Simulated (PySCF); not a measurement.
## Electronic structure of C$_{7}$H$_{8}$FNSi (SMILES C=CC[C@]1(F)[SiH2]C=C1C#N) in real space

```json
{"atom": "C", "x (Å)": "2.8314", "y (Å)": "0.4405", "z (Å)": "-0.2096"}
{"atom": "C", "x (Å)": "1.9743", "y (Å)": "-0.4965", "z (Å)": "-0.5683"}
{"atom": "C", "x (Å)": "0.6873", "y (Å)": "-0.7742", "z (Å)": "0.1404"}
{"atom": "C", "x (Å)": "-0.4964", "y (Å)": "-0.3482", "z (Å)": "-0.7241"}
{"atom": "F", "x (Å)": "-0.5443", "y (Å)": "-1.1723", "z (Å)": "-1.8465"}
{"atom": "Si", "x (Å)": "-0.8017", "y (Å)": "1.5461", "z (Å)": "-1.1005"}
{"atom": "C", "x (Å)": "-2.2643", "y (Å)": "0.9217", "z (Å)": "-0.0690"}
{"atom": "C", "x (Å)": "-1.8300", "y (Å)": "-0.3505", "z (Å)": "0.0094"}
{"atom": "C", "x (Å)": "-2.4009", "y (Å)": "-1.4695", "z (Å)": "0.6300"}
{"atom": "N", "x (Å)": "-2.8399", "y (Å)": "-2.3995", "z (Å)": "1.1407"}
{"atom": "H", "x (Å)": "3.7415", "y (Å)": "0.6193", "z (Å)": "-0.7557"}
{"atom": "H", "x (Å)": "2.6679", "y (Å)": "1.0576", "z (Å)": "0.6593"}
{"atom": "H", "x (Å)": "2.1555", "y (Å)": "-1.1052", "z (Å)": "-1.4435"}
{"atom": "H", "x (Å)": "0.6411", "y (Å)": "-0.2234", "z (Å)": "1.0824"}
{"atom": "H", "x (Å)": "0.5987", "y (Å)": "-1.8450", "z (Å)": "0.3515"}
{"atom": "H", "x (Å)": "0.1114", "y (Å)": "2.4698", "z (Å)": "-0.4397"}
{"atom": "H", "x (Å)": "-1.0689", "y (Å)": "1.8295", "z (Å)": "-2.5022"}
{"atom": "H", "x (Å)": "-3.1716", "y (Å)": "1.3060", "z (Å)": "0.3688"}
```

Geometry: GFN2-xTB.

The calculation used PySCF 2.14.0, PBE0/pcSseg-1, SCF density, gas phase, non-relativistic.

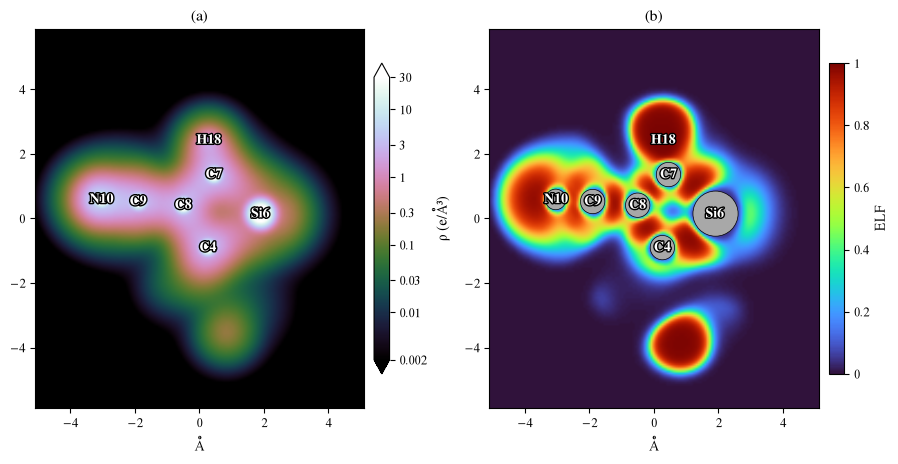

Figure 1. (a) electron density; (b) electron localisation function on the plane of atoms Si6, C7 and H18. Grey discs cover the atomic cores in the ELF map.

Describe what can be read from this map.

Answer. Atoms in the plane: C, Si, N and H. C–N (1.15 Å): ρ is about 3.5 e/Å³ halfway; the ELF peaks at about 0.85 between the atoms: a multiple bond. C–C (1.35 Å): ρ is about 2.2 e/Å³ halfway; the ELF peaks at about 0.95 between the atoms (localised, covalent bonding). C–Si (1.90 Å): ρ at the midpoint is about 0.88 e/Å³; the ELF peaks at about 0.95 between the atoms (a shared electron pair). C–H (1.08 Å): the density is about 2 e/Å³ at the midpoint; the ELF climbs to about 1 towards the hydrogen, as it does in any bond to H: a covalent bond by its length. C–C (1.40 Å): the density is about 2 e/Å³ at the midpoint; the ELF peaks at about 0.95 between the atoms: a covalent bond. The ELF also peaks beside N10, away from the bonds: lone-pair regions.

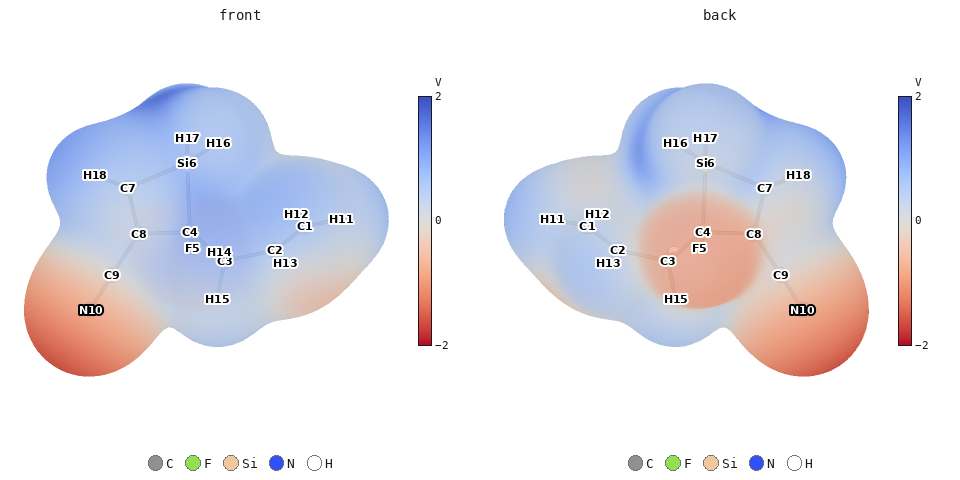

Figure 2. The electrostatic potential painted on the density surface at 0.001 e/bohr³, seen from the front and from behind; red is negative and blue positive.

Where is the surface potential most negative and most positive?

Answer. The most negative region (about −1.5 V) lies over N10, the most positive (about +1.5 V) over Si6. N10 is a likely acceptor of a hydrogen bond.

Time and hardware: the PBE0/pcSseg-1 NMR shielding run behind this (18 atoms in its input) needed 55 s (wall time) on one thread of Arm Neoverse V2, with a peak memory of 0.92 GiB. The host was shared, so the time is rough.
